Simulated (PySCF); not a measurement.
**Property calculation, with input and output: GaNH$_{4}$**

- system: GaNH$_{4}$ (GaH2(NH2)), SMILES [H][Ga]([H])[NH2]
- method: CAM-B3LYP/cc-pVTZ, RKS (PySCF 2.14.0)

The geometry comes from this level: GFN2-xTB.

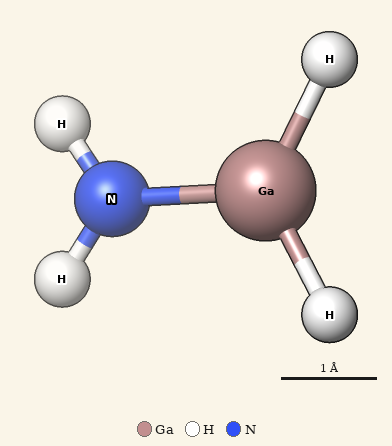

Fig. 1: The structure as given in the input (ball-and-stick view, seen at a tilt). Sticks mark near contacts.

**The input (calc.py)**
```python
import numpy
from pyscf import gto, scf, dft, lo

system = gto.M(
    atom='''
Ga       0.424050       0.733460       0.007650
H        1.890040       0.754090       0.501460
H       -0.291350       2.018260      -0.474150
N       -0.478200      -0.825800      -0.001250
H       -1.435720      -0.951110      -0.308080
H       -0.108820      -1.728900       0.274370
''',
    spin=0,
    charge=0,
    verbose=3,
    max_memory=1860,
    basis='cc-pvtz',
)

mf = dft.RKS(system)
mf.xc = 'cam-b3lyp'
mf.grids.level = 4
mf.conv_tol = 1e-10
mf.kernel()
if not mf.converged:
    mf = mf.newton().run(mf.mo_coeff, mf.mo_occ)

etot = mf.e_tot
print('E = %.10f Eh' % etot)
mf.analyze()
quad = mf.quad_moment()
occ = mf.mo_coeff[:, mf.mo_occ > 0]
iaos = lo.vec_lowdin(lo.iao.iao(system, occ), mf.get_ovlp())
c = iaos.T @ mf.get_ovlp() @ occ
pop_iao, q_iao = scf.hf.mulliken_pop(lo.iao.reference_mol(system), (c * mf.mo_occ[mf.mo_occ > 0]) @ c.T, numpy.eye(c.shape[0]), verbose=0)
print('IAO charges', numpy.round(q_iao, 4))
```

Command:
```bash
OMP_NUM_THREADS=1 python calc.py
```

**The program's output**
```
converged SCF energy = -1982.16856525906
E = -1982.1685652591 Eh
**** MO energy ****
MO #1   energy= -372.621525683094  occ= 2
MO #2   energy= -45.9811673183293  occ= 2
MO #3   energy= -40.7370824044009  occ= 2
MO #4   energy= -40.7329915591229  occ= 2
MO #5   energy= -40.7324527524991  occ= 2
MO #6   energy= -14.3673480968685  occ= 2
MO #7   energy= -5.56167536639675  occ= 2
MO #8   energy= -3.85199908056838  occ= 2
MO #9   energy= -3.84147984325434  occ= 2
MO #10  energy= -3.84099871895319  occ= 2
MO #11  energy= -0.933519186128217 occ= 2
MO #12  energy= -0.902735750860906 occ= 2
MO #13  energy= -0.900133809679852 occ= 2
MO #14  energy= -0.899447768138022 occ= 2
MO #15  energy= -0.896582628249365 occ= 2
MO #16  energy= -0.870864393428615 occ= 2
MO #17  energy= -0.538132794590211 occ= 2
MO #18  energy= -0.537041614727577 occ= 2
MO #19  energy= -0.411735797897956 occ= 2
MO #20  energy= -0.3583305154546   occ= 2
MO #21  energy= -0.32569466571322  occ= 2
MO #22  energy= 0.00680226476596957 occ= 0
MO #23  energy= 0.0548382160772682 occ= 0
MO #24  energy= 0.102466373544376  occ= 0
MO #25  energy= 0.114188353511783  occ= 0
MO #26  energy= 0.117219134229236  occ= 0
MO #27  energy= 0.145099298878206  occ= 0
MO #28  energy= 0.164417430725971  occ= 0
MO #29  energy= 0.2213933765053    occ= 0
MO #30  energy= 0.230002225815938  occ= 0
MO #31  energy= 0.235897320782977  occ= 0
MO #32  energy= 0.265699151398474  occ= 0
MO #33  energy= 0.303582052837806  occ= 0
MO #34  energy= 0.327875020957389  occ= 0
MO #35  energy= 0.374747270138673  occ= 0
MO #36  energy= 0.41765550756627   occ= 0
MO #37  energy= 0.459303783716122  occ= 0
MO #38  energy= 0.517038358876483  occ= 0
MO #39  energy= 0.526175155972898  occ= 0
MO #40  energy= 0.545295037886378  occ= 0
MO #41  energy= 0.596833817294801  occ= 0
MO #42  energy= 0.616177576762432  occ= 0
MO #43  energy= 0.664325050185298  occ= 0
MO #44  energy= 0.674416088785715  occ= 0
MO #45  energy= 0.716403552674713  occ= 0
MO #46  energy= 0.78102568067216   occ= 0
MO #47  energy= 0.847096397110457  occ= 0
MO #48  energy= 0.884390880400998  occ= 0
MO #49  energy= 0.932846248264994  occ= 0
MO #50  energy= 0.968166055122857  occ= 0
MO #51  energy= 0.973361586252096  occ= 0
MO #52  energy= 0.995741123374284  occ= 0
MO #53  energy= 1.01443949848159   occ= 0
MO #54  energy= 1.02061680445016   occ= 0
MO #55  energy= 1.04802186897117   occ= 0
MO #56  energy= 1.04924368995163   occ= 0
MO #57  energy= 1.11141199135394   occ= 0
MO #58  energy= 1.14720675569554   occ= 0
MO #59  energy= 1.16369364885799   occ= 0
MO #60  energy= 1.26130866937594   occ= 0
MO #61  energy= 1.26168669774603   occ= 0
MO #62  energy= 1.26521808064743   occ= 0
MO #63  energy= 1.29836010720396   occ= 0
MO #64  energy= 1.32802727253905   occ= 0
MO #65  energy= 1.46212537572459   occ= 0
MO #66  energy= 1.48089960045131   occ= 0
MO #67  energy= 1.52188131834709   occ= 0
MO #68  energy= 1.56736478581082   occ= 0
MO #69  energy= 1.66505480256623   occ= 0
MO #70  energy= 1.70966113331812   occ= 0
MO #71  energy= 1.74815252242411   occ= 0
MO #72  energy= 1.89801243812903   occ= 0
MO #73  energy= 1.90327556155079   occ= 0
MO #74  energy= 1.98252375944376   occ= 0
MO #75  energy= 2.02175384479436   occ= 0
MO #76  energy= 2.03383862366152   occ= 0
MO #77  energy= 2.38169888275789   occ= 0
MO #78  energy= 2.58841133323965   occ= 0
MO #79  energy= 2.75822760167682   occ= 0
MO #80  energy= 2.79789918905683   occ= 0
MO #81  energy= 2.90134526604384   occ= 0
MO #82  energy= 2.97913329350761   occ= 0
MO #83  energy= 3.16864003041224   occ= 0
MO #84  energy= 3.2150038104848    occ= 0
MO #85  energy= 3.29171713763542   occ= 0
MO #86  energy= 3.31562767975136   occ= 0
MO #87  energy= 3.33246197015869   occ= 0
MO #88  energy= 3.37894789568829   occ= 0
MO #89  energy= 3.40127476036799   occ= 0
MO #90  energy= 3.40654397549798   occ= 0
MO #91  energy= 3.48203971663466   occ= 0
MO #92  energy= 3.50772980028062   occ= 0
MO #93  energy= 3.5590275328754    occ= 0
MO #94  energy= 3.56068814965757   occ= 0
MO #95  energy= 3.57288549461649   occ= 0
MO #96  energy= 3.66439057163361   occ= 0
MO #97  energy= 3.72158403584687   occ= 0
MO #98  energy= 3.77559369010024   occ= 0
MO #99  energy= 3.88303941620151   occ= 0
MO #100 energy= 3.90266214326296   occ= 0
MO #101 energy= 3.93463775733146   occ= 0
MO #102 energy= 3.94887113510778   occ= 0
MO #103 energy= 3.94932886357026   occ= 0
MO #104 energy= 3.97878687573371   occ= 0
MO #105 energy= 4.01500163904908   occ= 0
MO #106 energy= 4.01737745781262   occ= 0
MO #107 energy= 4.06357976266604   occ= 0
MO #108 energy= 4.10025359629009   occ= 0
MO #109 energy= 4.18428534343781   occ= 0
MO #110 energy= 4.23697111516434   occ= 0
MO #111 energy= 4.2655105335149    occ= 0
MO #112 energy= 4.37177379032269   occ= 0
MO #113 energy= 4.40229225419457   occ= 0
MO #114 energy= 4.5379964867534    occ= 0
MO #115 energy= 4.53887194522386   occ= 0
MO #116 energy= 4.63872672889409   occ= 0
MO #117 energy= 4.74025556042209   occ= 0
MO #118 energy= 4.76915641187848   occ= 0
MO #119 energy= 4.86154114548468   occ= 0
MO #120 energy= 5.06534494746199   occ= 0
MO #121 energy= 5.45995551305875   occ= 0
MO #122 energy= 5.60216909862398   occ= 0
MO #123 energy= 5.66348379376748   occ= 0
MO #124 energy= 5.70273140327001   occ= 0
MO #125 energy= 5.76990931664571   occ= 0
MO #126 energy= 5.93381575484131   occ= 0
MO #127 energy= 6.11154874955897   occ= 0
MO #128 energy= 6.96112590953134   occ= 0
MO #129 energy= 11.7196482028487   occ= 0
 ** Mulliken atomic charges  **
charge of    0Ga =      0.35158
charge of    1H =     -0.08262
charge of    2H =     -0.08270
charge of    3N =     -0.63803
charge of    4H =      0.22590
charge of    5H =      0.22587
Dipole moment(X, Y, Z, Debye): -0.58499, -1.03880, -0.04179
Traceless quadrupole moment (Debye*A):

IAO charges [ 0.5728 -0.1526 -0.1526 -0.7885  0.2605  0.2604]
```

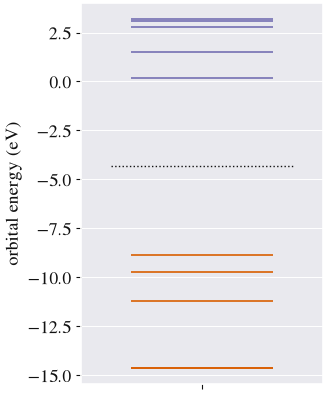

Fig. 2: Orbital energies near the frontier; the dotted line parts filled from empty levels, and levels within 0.02 eV of each other stand side by side. Highest filled −8.86 eV, lowest empty 0.19 eV, 9.05 eV apart.

**Results in brief**

- outcome: converged
- total energy: −1982.168565 hartree
- basis functions: 129
- HOMO: −8.86 eV
- LUMO: 0.19 eV
- dipole moment: 1.19 D
- hardware: 1 thread of Arm Neoverse V1, 24 GiB of memory available, shared host
- wall time: 48 s
- peak memory: 0.74 GiB
